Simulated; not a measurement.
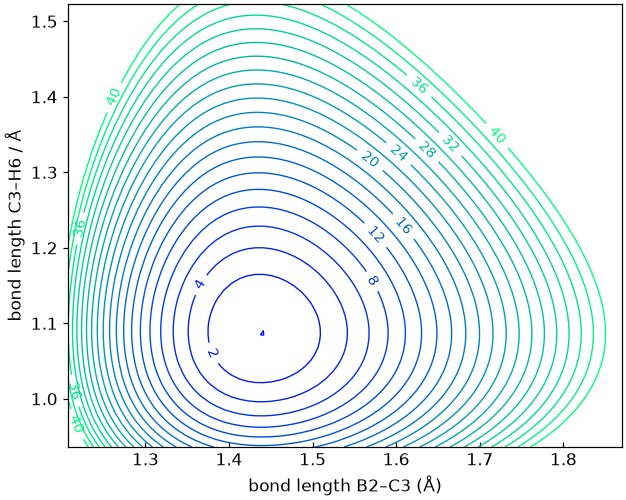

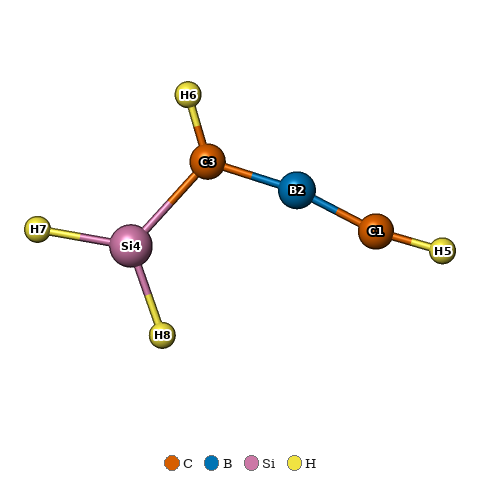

Energy landscape of C₂H₄BSi, SMILES [CH+]=BC=[SiH2], charge +1. The first coordinate is: bond length B2–C3; the second: bond length C3–H6. Nothing is relaxed (all other coordinates rigid). The scan uses a 9 × 9 grid. Energies: kcal/mol, counted from the relaxed molecule at the same level. All numbers below come from RKS r2SCAN-D4/def2-TZVP.

The picture shows contour lines labelled in kcal/mol (none above 40). Between grid points the surface is interpolated. The second picture is the structure at the lowest point.

Question: Where are the wells?

Answer: The lowest grid point is at bond length B2–C3 = 1.456 Å, bond length C3–H6 = 1.083 Å, 0.14 kcal/mol from the relaxed molecule at the same level. It is the only kind of minimum in the scanned range. The highest grid point, bond length B2–C3 = 1.870 Å, bond length C3–H6 = 1.523 Å, lies 79.4 kcal/mol above the lowest. Round the minimum the two coordinates are nearly uncoupled.

Grid values (kcal/mol):

| bond length C3–H6 ↓, bond length B2–C3 → | 1.208 | 1.291 | 1.374 | 1.456 | 1.539 | 1.622 | 1.704 | 1.787 | 1.870 |
| --- | --- | --- | --- | --- | --- | --- | --- | --- | --- |
| 1.523 | 69.8 | 47.2 | 37.3 | 35.9 | 40.0 | 47.6 | 57.2 | 68.1 | 79.6 |
| 1.450 | 62.1 | 39.3 | 29.3 | 27.8 | 31.8 | 39.4 | 48.9 | 59.8 | 71.3 |
| 1.377 | 54.6 | 31.7 | 21.6 | 20.0 | 23.9 | 31.4 | 40.9 | 51.8 | 63.2 |
| 1.303 | 47.5 | 24.5 | 14.2 | 12.5 | 16.4 | 23.8 | 33.3 | 44.1 | 55.5 |
| 1.230 | 41.6 | 18.4 | 8.1 | 6.3 | 10.0 | 17.4 | 26.9 | 37.7 | 49.1 |
| 1.156 | 37.3 | 14.0 | 3.6 | 1.7 | 5.5 | 12.8 | 22.2 | 33.0 | 44.4 |
| 1.083 | 35.9 | 12.6 | 2.1 | 0.1 | 3.8 | 11.1 | 20.5 | 31.3 | 42.7 |
| 1.009 | 38.9 | 15.5 | 5.0 | 3.0 | 6.6 | 13.9 | 23.3 | 34.1 | 45.5 |
| 0.936 | 48.5 | 25.1 | 14.5 | 12.5 | 16.1 | 23.4 | 32.8 | 43.5 | 54.9 |

Each point was launched as `dft run input.yaml --threads 1 --pin off --max-ram 2560MiB --backend cpu --events-out ev --progress --plain --runs-dir out`. The whole map (81 points run) took 16 min on 1 thread of Arm Neoverse V1, with other jobs on the host.
